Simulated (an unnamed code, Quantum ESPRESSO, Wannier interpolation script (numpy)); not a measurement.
# Berry curvature and Hall response of free-standing square Ni monolayer, spacing 2.356 A

Wanted: a Wannier model of free-standing square Ni monolayer, spacing 2.356 A with spin–orbit coupling, checked against the run, and its Hall response.

Program: the unnamed code. Level of theory: PBEsol, plane waves, spinors with spin–orbit coupling; Wannier interpolation. Results are calculated unless marked as measured.

### Step 1. The starting structure

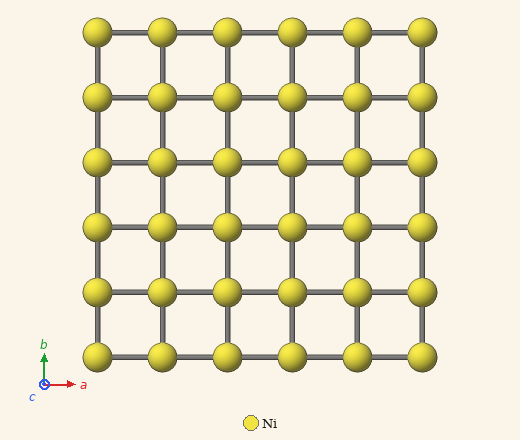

Start, viewed from above; nickel yellow. 5×5×1 cells are drawn. Some periodic images of atoms are drawn too.

The cell holds 1 atom: 1 Ni. Its edges and angles: a = 2.356 Å, b = 2.356 Å, c = 14.000 Å, α = 90.0°, β = 90.0°, γ = 90.0°. model lattice. Vacuum lies along c.

 

### Step 2. The state with spin–orbit coupling

Anomalous and spin Hall currents need spin–orbit coupling here, so the states are spinors from the start. The run fixes the density and the energy scale for the windows of the Wannier step. With the coupling on, the direction of the moments lowers the symmetry and decides which components may be finite. A path through the zone is solved too, as a test for the model.

Starting order: parallel moments, majority spin along (0.00, 0.00, 1.00).

input.yaml

```yaml
crystal:
  lattice:
    - [2.356, 0.0, 0.0]
    - [0.0, 2.356, 0.0]
    - [0.0, 0.0, 14.0]
  atoms:
    - { symbol: Ni, position: [0.0, 0.0, 0.5], spin: 1.0, spin_axis: [0.0, 0.0, 1.0] }
kpoints:
  mp_grid: { grid: [9, 9, 1] }
  band_path:
    path: [[0.0, 0.0, 0.0], [0.0, 0.5, 0.0], [0.5, 0.5, 0.0], [0.0, 0.0, 0.0]]
    npoints: 15
scf:
  occupations: { method: fermi_dirac, width: 0.05 }
  n_extra_bands: 10
  max_iter: 120
hamiltonian:
  xc: pbesol
  pseudopotentials: { kind: nc_fr }
magnetization:
  noncollinear: true
  spin_orbit: true
basis:
  ecutwfc: 1070.0
output:
  write_bands: true
  eigenvalues: true
checkpoint:
  write: ck
```

The run is started by

```bash
> dft run input.yaml --threads 2 --pin off --max-ram 6144MiB --backend cpu --events-out ev --progress --plain --runs-dir out
```

Numbers of over 12 decimals in the logs are rounded to 6 here.

Output:

```text
Warning: basis.ecutwfc = 1070 eV is below the records' recommended 1333.357926 eV, and the density's cutoff is lower with it unless basis.ecutrho_ratio is high enough to keep the records' density cutoff: compare with a run at a higher cutoff
scf.n_extra_bands = 10 over 18 filled bands (N_el = 18.0): the run solves 28 bands
Engine: dft, aarch64-unknown-linux-gnu
Pseudopotentials: kind: nc_fr
Pseudopotential: Ni, nc_fr, valence charge 18, recommended cutoff 1333.357926 eV (normal), Ni.nc_fr.paw (PseudoDojo's, or run here from an input of PseudoDojo's: the run reads no file of this project's for it)
Functional definition: PBEsol
  exchange = pbesol_x
  correlation = pbesol_c
Crystal: 1 atoms, lattice volume = 77.710 Å³
Basis set: ecut = 1070 eV, 6147 PW (Γ)
Bands: 28, of which v1, the nominal top of the filled ones, is band 18 counted from 1 (17 counted from 0)
Symmetry: 8 space group operations + 8 with time reversal
Magnetic group: BNS 123.345 (UNI 1005), of the structure as read, at distance tolerance 4.3e-5 Å
k-points: 15 of 81 (time reversal used)
Projection manifold: j_resolved (fully-relativistic pseudo-atomic orbitals)
Non-local potential: Ni, projectors of the file, l = 0: 2, l = 1: 4, l = 2: 4
Initial density: superposition of atomic densities (neutral atoms: chi_scale 0, normalization atom)
Starting moments: Σ|m| = 1 μB on 1 of 1 site
Initial wavefunctions: pseudopotential atomic-orbital guess
Functional: x = pbesol(κ = 0.804, μ = 0.123457), c = pbesol(β = 0.046)
SCF iter   1: F=—  HF=-4559.997589 eV  |F-HF|=—  |Δ(HF+E_count)|=         —  Δρ=6.90e-2  dr2=3.05e0  dr2_m=2.29e-1  ethr=3.10e-3  |M|=7.12e-1 ∫|m|=7.14e-1 μB  |m|>n=1.5e-1 m-floor=1.5e-1 τ_xc=0.0e0 mc-row=1.5e-1  β_m=0.30  ⟨swp⟩=8.9  Hψ=2783  notcnv=0  defer=5
preconditioner: auto → none  [metal: Δε(μ)=0.060 eV  Ē_g=10.400 eV  σ=0.050 eV  W_gap=0.28  n_scr=8 (ndim 8)  ℏωp=13.3 eV  f_vac=0.704  D(μ)=3.28/eV (n_scr^D=24)  sad-step TF]
SCF iter   2: F=—  HF=-4559.531877 eV  |F-HF|=—  |Δ(HF+E_count)|=   4.66e-1  Δρ=2.33e-2  dr2=3.48e-1  dr2_m=9.65e-2  ethr=3.10e-3  |M|=8.59e-1 ∫|m|=8.74e-1 μB  |m|>n=7.8e-2 m-floor=7.8e-2 τ_xc=2.6e-4 mc-row=7.8e-2  β_m=1.00  ⟨swp⟩=3.2  Hψ=953  notcnv=0  defer=50
SCF iter   3: F=—  HF=-4559.450090 eV  |F-HF|=—  |Δ(HF+E_count)|=   8.18e-2  Δρ=1.77e-2  dr2=1.01e-1  dr2_m=1.31e-2  ethr=1.93e-3  |M|=8.54e-1 ∫|m|=9.19e-1 μB  |m|>n=6.6e-2 m-floor=6.6e-2 τ_xc=2.9e-3 mc-row=6.6e-2 uncertified=3872  β_m=1.00  ⟨swp⟩=2.2  Hψ=503  notcnv=0  defer=56
SCF iter   4: F=—  HF=-4559.413692 eV  |F-HF|=—  |Δ(HF+E_count)|=   3.64e-2  Δρ=7.48e-3  dr2=4.16e-3  dr2_m=6.29e-3  ethr=5.59e-4  |M|=8.76e-1 ∫|m|=9.71e-1 μB  |m|>n=3.9e-2 m-floor=3.9e-2 τ_xc=2.4e-3 mc-row=3.9e-2 uncertified=5010  β_m=1.00  ⟨swp⟩=3.5  Hψ=668  notcnv=0  defer=56
SCF iter   5: F=—  HF=-4559.415065 eV  |F-HF|=—  |Δ(HF+E_count)|=   1.37e-3  Δρ=5.24e-3  dr2=1.82e-3  dr2_m=2.03e-3  ethr=2.31e-5  |M|=8.90e-1 ∫|m|=1.00e0 μB  |m|>n=2.5e-2 m-floor=2.5e-2 τ_xc=2.8e-3 mc-row=2.5e-2 uncertified=18176  β_m=1.00  ⟨swp⟩=2.5  Hψ=693  notcnv=0  defer=56
SCF iter   6: F=—  HF=-4559.415284 eV  |F-HF|=—  |Δ(HF+E_count)|=   2.19e-4  Δρ=2.93e-3  dr2=6.71e-4  dr2_m=4.85e-4  ethr=1.01e-5  |M|=8.94e-1 ∫|m|=1.01e0 μB  |m|>n=4.1e-2 m-floor=4.1e-2 τ_xc=4.2e-3 mc-row=4.1e-2 uncertified=25526  β_m=1.00  ⟨swp⟩=2.9  Hψ=731  notcnv=0  defer=56
SCF iter   7: F=—  HF=-4559.415173 eV  |F-HF|=—  |Δ(HF+E_count)|=   1.11e-4  Δρ=8.21e-4  dr2=4.74e-5  dr2_m=2.08e-4  ethr=3.73e-6  |M|=8.98e-1 ∫|m|=1.02e0 μB  |m|>n=0.0e0 m-floor=0.0e0 τ_xc=5.6e-3 mc-row=0.0e0 uncertified=29500  β_m=0.30  ⟨swp⟩=2.2  Hψ=643  notcnv=0  defer=54
Mixer restart at iter 7: flushing history
spin-set hold released at iteration 7 (site moments contracting): the magnetisation degrees of freedom join the quasi-Newton model from the next iteration; the mixer history was flushed
SCF iter   8: F=—  HF=-4559.414937 eV  |F-HF|=—  |Δ(HF+E_count)|=   2.36e-4  Δρ=7.22e-4  dr2=1.29e-5  dr2_m=1.47e-4  ethr=2.63e-7  |M|=8.98e-1 ∫|m|=1.02e0 μB  |m|>n=2.1e-2 m-floor=2.2e-2 τ_xc=4.8e-3 mc-row=2.2e-2 uncertified=25306  β_m=0.65  ⟨swp⟩=1.5  Hψ=425  notcnv=0  defer=57
SCF iter   9: F=—  HF=-4559.414983 eV  |F-HF|=—  |Δ(HF+E_count)|=   4.67e-5  Δρ=3.34e-4  dr2=3.57e-5  dr2_m=2.06e-5  ethr=7.16e-8  |M|=8.99e-1 ∫|m|=1.02e0 μB  |m|>n=0.0e0 m-floor=0.0e0 τ_xc=5.3e-3 mc-row=0.0e0 uncertified=6136  β_m=0.63  ⟨swp⟩=2.2  Hψ=645  notcnv=0  defer=57
SCF iter  10: F=—  HF=-4559.414993 eV  |F-HF|=—  |Δ(HF+E_count)|=   9.38e-6  Δρ=3.24e-4  dr2=5.44e-5  dr2_m=2.00e-6  ethr=7.16e-8  |M|=9.00e-1 ∫|m|=1.02e0 μB  |m|>n=0.0e0 m-floor=0.0e0 τ_xc=5.1e-3 mc-row=0.0e0 uncertified=8320  β_m=0.48  ⟨swp⟩=3.0  Hψ=679  notcnv=0  defer=57
SCF iter  11: F=—  HF=-4559.414983 eV  |F-HF|=—  |Δ(HF+E_count)|=   1.01e-5  Δρ=8.23e-5  dr2=3.58e-7  dr2_m=1.54e-6  ethr=7.16e-8  |M|=9.00e-1 ∫|m|=1.02e0 μB  |m|>n=0.0e0 m-floor=0.0e0 τ_xc=5.1e-3 mc-row=0.0e0 uncertified=8604  β_m=0.72  ⟨swp⟩=3.1  Hψ=755  notcnv=0  defer=57
SCF iter  12: F=—  HF=-4559.414983 eV  |F-HF|=—  |Δ(HF+E_count)|=   5.01e-7  Δρ=1.55e-5  dr2=1.24e-8  dr2_m=7.14e-8  ethr=5.56e-10  |M|=9.00e-1 ∫|m|=1.02e0 μB  |m|>n=0.0e0 m-floor=0.0e0 τ_xc=5.4e-3 mc-row=0.0e0 uncertified=96  β_m=0.85  ⟨swp⟩=11.7  Hψ=2238  notcnv=0
SCF iter  13: F=-4559.414983 eV  HF=-4559.414983 eV  |F-HF|=1.86e-10  |Δ(HF+E_count)|=   2.10e-8  Δρ=1.69e-6  dr2=6.53e-10  dr2_m=1.35e-9  ethr=6.87e-11  |M|=9.00e-1 ∫|m|=1.02e0 μB  |m|>n=0.0e0 m-floor=0.0e0 τ_xc=5.0e-3 mc-row=0.0e0 uncertified=24  ⟨swp⟩=5.0  Hψ=1391  notcnv=0
SCF 1 converged in 13 iterations: F = -4559.414983 eV  dr2 = 6.53e-10
NSCF: frozen V_eff on 46 k-points
SCF converged after 13 iterations
Magnetization: |M| = 0.8997 μB,  M = (+0.0000, +0.0000, +0.8997) μB
Absolute magnetization: 1.0232 μB (∫|m|)
  site 0: m = (-0.0000, -0.0000, +0.9563) μB, |m| = 0.9563 μB  (R = 0.97 Å)
Free energy (F): -4559.414983 eV
Harris-Foulkes:  -4559.414983 eV  (|F-HF|=1.86e-10)
Internal energy: -4559.394060 eV  (E = F + TS)
E sigma→0 (E₀):  -4559.404521 eV
Entropy (-TS):   -0.020924 eV (-20.924 meV/atom)
Fermi energy:    -1.843248 eV
--- Per-component energies (eV) ---
  E_band       = -633.814619
  E_kinetic    = 2148.287567
  E_local      = -13954.467465  (includes V_loc(G=0)·N_el)
  E_nonlocal   = -724.894878
  E_hartree    = 6247.534651
  E_xc         = -575.398441
  E_vxc        = -597.810091  (∫ρ·V_xc dr)
  E_ewald      = 2299.544505
  E_smearing   = -0.020924  (= −TS)
  E_closure    = -0.000000  (closes the sum)
  Σ components = -4559.414983   (vs F -4559.414983, Δ=0.00e0)
--- Band table (eV; the first three rows and the last of 15) ---
  k-point 0: bands = [... 14 lower, -2.8620, -2.7935, -2.5719, -1.6698, -1.5704, -1.3636, -0.9579, -0.8606, ... 6 higher]
  k-point 1: bands = [... 14 lower, -3.0058, -2.8069, -2.6857, -2.1614, -1.5999, -1.4868, -0.2981, -0.2266, ... 6 higher]
  k-point 2: bands = [... 14 lower, -2.9690, -2.8276, -2.7930, -2.7090, -1.7871, -1.5580, 0.9891, 1.0666, ... 6 higher]
  k-point 14: bands = [... 14 lower, -2.5570, -1.9623, -1.8681, -0.9996, 4.3765, 4.4544, 6.0238, 6.0842, ... 6 higher]
```

The job ended after 34 s (2 threads of Arm Neoverse V2, shared host; peak memory 0.7 GiB).

Read from the output:

```yaml
fermi_energy: -1.843 eV
magnetization: 0.8997 μB
```

Spin moment about the atom, smooth weight 0.5 Å wide by atom:

```csv
atom,x (μB),y (μB),z (μB),size
Ni1,0.000,0.000,0.930,0.930
```

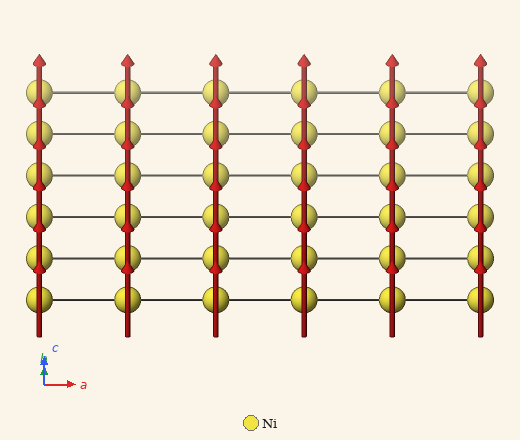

Spin moment about the atom, smooth weight 0.5 Å wide as arrows, the longest 0.930 μB. 5×5×1 cells are drawn. Some periodic images of atoms are drawn too.

The run ends ferromagnetic, in the typed pattern.

The cutoff lies under the one recommended for these potentials, to save time; total energies need not be converged at it.

### Step 3. The Wannier set

Hall sums need up to millions of k-points, far too many to solve directly. Wannier functions carry the Hamiltonian from a coarse mesh to any point. States in the frozen window are kept exactly on the mesh, and the wide outer window gives the s and p orbitals states to project on.

Trial orbitals: Ni 4s, Ni 4p and Ni 3d (18 spinor functions). The windows are counted from the Fermi energy of the run before: outer to 38.0 eV above it, frozen to 3.0 eV.

input.yaml, the sections that differ from step 2:

```yaml
kpoints:
  mp_grid: { grid: [9, 9, 1] }
checkpoint:
  read: ck
  post_process_only: true
output:
  wannier:
    kmesh: [6, 6, 1]
    projections:
      - { species: Ni, l: s, shell: 4 }
      - { species: Ni, l: p, shell: 4 }
      - { species: Ni, l: d, shell: 3 }
    seedname: w
    disentanglement:
      window: [-7.49, 36.16]
      frozen_window: [-7.49, 1.16]
      conv_tol: 1.0e-07
      mix: 1.0
    minimise: true
    conv_tol: 1.0e-05
    max_iter: 1500
    write_tb: true
    ahc: { kmesh: [18, 18, 1], sigma_tolerance_s_per_cm: 50.0 }
# crystal, scf, hamiltonian, magnetization, basis: as in step 2
```

Output:

```text
[...]
Ni: the file doesn't list 4p, so it is added from the neutral free atom
[...]
Crystal: 1 atoms, lattice volume = 77.710 Å³
Basis set: ecut = 1070 eV, 6147 PW (Γ)
Bands: 28, of which v1, the nominal top of the filled ones, is band 18 counted from 1 (17 counted from 0)
Symmetry: 8 space group operations + 8 with time reversal
[...]
k-points: 15 of 81 (time reversal used)
Projection manifold: j_resolved (fully-relativistic pseudo-atomic orbitals)
[...]
Stability of the state it starts from, as read at its close in the noncollinear treatment: not read negative (Ritz values of 1 − χ₀K, real part plus size of imaginary part, from 0.54 to 0.67, by its mixing steps under the symmetry group of the SCF that read it)
Starting moments: Σ|m| = 1 μB on 1 of 1 site; this step starts from the density that it was given
[...]
NSCF: frozen V_eff on 15 k-points
SCF 1: post-processed at a frozen density
[...]
WARN: eigensolver did not converge (k=11): 2 band(s) unlocked after 2 eigensolves, warm-restarted (20 sweeps on the last) at ethr=2.31e-12 eV (storage-precision floor; scheduled 1.00e-12 eV) (lowest unlocked band 26, counted from 0; max residual 7.59e-4 eV among the unlocked bands, 7.59e-4 eV over every band; other slots of this pass that fall short are told together in one closing line; warning suppressed until the next SCF loop or pass starts)
the Wannier pass solved 13 of the 36 points of its mesh, and has the states at the others by symmetry: states obtained by the crystal's operations at points that were solved too leave a residual of 4.01e-13 eV (read by the count's bands and the next), within 1.11e-5 eV
[...]
post-processed at a frozen density (a non-self-consistent diagonalisation pass)
Frozen density: held to its close (this run's Kohn–Sham map moves it by 0.997 times the closing residual that it is held to, a close tighter than 2.5e-8 e/Å³ being held as that figure; up to 4 times is held)
Magnetization: |M| = 0.8997 μB,  M = (+0.0000, -0.0000, +0.8997) μB
Absolute magnetization: 1.0232 μB (∫|m|)
  site 0: m = (+0.0000, -0.0000, +0.9563) μB, |m| = 0.9563 μB  (R = 0.97 Å)
Free energy (F): -4559.414983 eV
[...]
Internal energy: -4559.394060 eV  (E = F + TS)
E sigma→0 (E₀):  -4559.404521 eV
Entropy (-TS):   -0.020924 eV (-20.924 meV/atom)
Fermi energy:    -1.843248 eV
[...]
--- Band table (eV; the first three rows and the last of 15) ---
  k-point 0: bands = [... 14 lower, -2.8620, -2.7935, -2.5719, -1.6698, -1.5704, -1.3636, -0.9579, -0.8606, ... 6 higher]
  k-point 1: bands = [... 14 lower, -3.0058, -2.8069, -2.6857, -2.1614, -1.5999, -1.4868, -0.2981, -0.2266, ... 6 higher]
  k-point 2: bands = [... 14 lower, -2.9690, -2.8276, -2.7930, -2.7090, -1.7871, -1.5580, 0.9891, 1.0666, ... 6 higher]
  k-point 14: bands = [... 14 lower, -2.5570, -1.9623, -1.8681, -0.9996, 4.3765, 4.4544, 6.0238, 6.0842, ... 6 higher]
Wannier search: line search 1 of at most 1500: gauge-dependent spread (as the search counts it) 7.1526759 Å², largest recent change 2.0e0 Å² and fall left 4.0e-2 Å² against conv_tol 1.0e-5 Å², 0 stops escaped
WARN: <dir> 344 periodic images of 294 elements of H(R) lie 4.88e-4 to 1.95e-3 Å beyond their element's nearest image, near the 9.77e-4 Å window within which an element is shared among its images; whether they share it moves the interpolated H(k) by 6.9e-2 eV (Frobenius norm, root mean square over the Brillouin zone); at the model's own mesh points H(k) does not change
```

Run time: 2 min. Hardware: 2 threads; peak memory 1.1 GiB; 3.9 min of CPU time.

This step gave:

- gauge-invariant spread: 12.42 Å²
- total spread: 15.50 Å²
- line searches of the spread: 49
- subspace iterations: 53
- mean miss of frozen states between mesh points: 0.01801 eV

w.ahc.toml

```text
mesh = [18, 18, 1]
sigma_tolerance_s_per_cm = 50.0
# the errors of sigma are of its sum over the zone: they say nothing of the Wannier model that is summed
dis_n_iter = 53
dis_converged = true
minimise_n_iter = 49
minimise_converged = true
minimise_end = "settled"
b_vectors_match_mmn = true
fermi_source = "both-meshes"

[[fermi]]
fermi_ev = -1.8624
sigma_source = "wannier-interpolation"
sigma_s_per_cm = [-0.0475, -0.0510, 114.9374]

[fermi.scan]
fermi_ev = -1.8624
bz_sum = "stratified"
sigma_s_per_cm = [-0.0475, -0.0510, 114.9374]
sigma_error_s_per_cm = [0.0199, 0.0242, 1.8989]
stratified_sigma_s_per_cm = [-0.0475, -0.0510, 114.9374]
stratified_standard_error_s_per_cm = [0.0199, 0.0242, 1.8989]
near_crossing_error_s_per_cm = 3.0129
filled_states_min_max = [7, 12]
cells_refined = 0

[fermi.scan.terms_ang2]
omega_bar = [0.0000, 0.0000, -0.0019]
d_a = [0.0001, 0.0001, -0.0000]
d_d = [0.0000, 0.0000, -0.3649]
```

The run warns that some states missed the solver's threshold; the test on the path below shows whether that reached the model.

(Part 1 of 3 ends here.)

[Logs and program files are shortened in this print: banners, set-up blocks, solver, clock and traceback lines can be left out without a mark of their own.]

[Logs are printed without paths, hosts, clocks, repeated set-up lines and the standing remarks that a program may print on its own settings, such as how far it seeks lower states.]

[Hosts, paths, dates, database ids (printed as entryN), source tags and the programs' standing remarks are cut or masked in the printed files.]

[Where a cell is said to come from a database of computed structures, the database is the Materials Project.]

[Lattice constants of own cells that a recipe calls measured were typed without a cited source.]

[This study's Quantum ESPRESSO runs used version 7.5.]
